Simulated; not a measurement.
This input was run:

```
crystal:
  lattice:
    - [4.0019078482, 0.0, 0.0]
    - [-2.0009539241, 3.4657538601, 0.0]
    - [0.0, 0.0, 10.0666547568]
  atoms:
    - { symbol: Mg, position: [0.0, 0.0, 0.0] }
    - { symbol: Pb, position: [0.3333333333, 0.6666666667, 0.6789214985] }
    - { symbol: Pb, position: [0.6666666667, 0.3333333333, 0.3210785015] }
    - { symbol: S, position: [0.3333333333, 0.6666666667, 0.1364764756] }
    - { symbol: S, position: [0.6666666667, 0.3333333333, 0.8635235244] }
    - { symbol: S, position: [0.0, 0.0, 0.5] }
kpoints:
  mp_grid: { grid: [12, 12, 4] }
  band_path:
    path:
      - [0.0, 0.0, 0.0]
      - [0.5, 0.0, 0.0]
      - [0.3333333333, 0.3333333333, 0.0]
      - [0.0, 0.0, 0.5]
      - [0.5, 0.0, 0.5]
      - [0.3333333333, 0.3333333333, 0.5]
    npoints: 1
hamiltonian:
  xc: r2scan
  dispersion: rvv10
scf:
  occupations: { method: fermi_dirac, width: 0.03 }
  n_extra_bands: 5
output:
  forces: true
  stress: true
  eigenvalues: true
```

Command:
```bash
dft run input.yaml --threads 2 --pin off --max-ram 2211MiB --backend cpu --events-out ev --progress --plain --runs-dir out
```

What does the calculation give for the electronic structure?

There is a gap; over the k points computed it is 0.64 eV (indirect; the smallest direct gap is 1.19 eV). The upper group of valence states starts about 5.7 eV under the valence-band top (which lies at −0.3 eV on this axis), with a gap beneath it; it holds about 18 electrons a cell.

Spin-orbit coupling is left out, which matters for Pb.

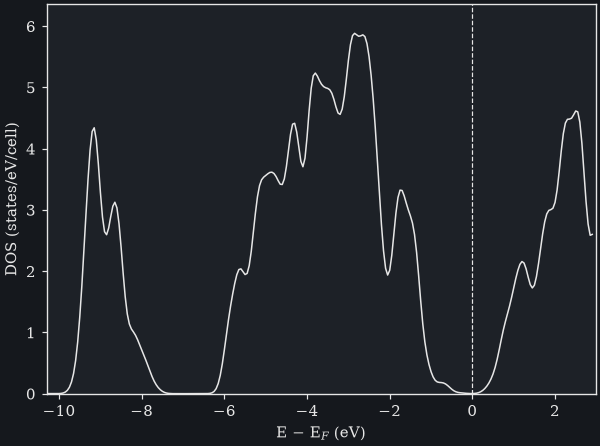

Density of states. Energies are counted from the Fermi level. The curve is built from the levels of the k mesh with Gaussians 0.3 eV wide, which also blur the band edges.

Time and hardware: the r2SCAN+rVV10 single point behind this (6 atoms in its input) took 30 s of wall time on 2 threads of Arm Neoverse V2, with a peak memory of 1.1 GiB. The host was shared, so the time is rough. The program was a development build.
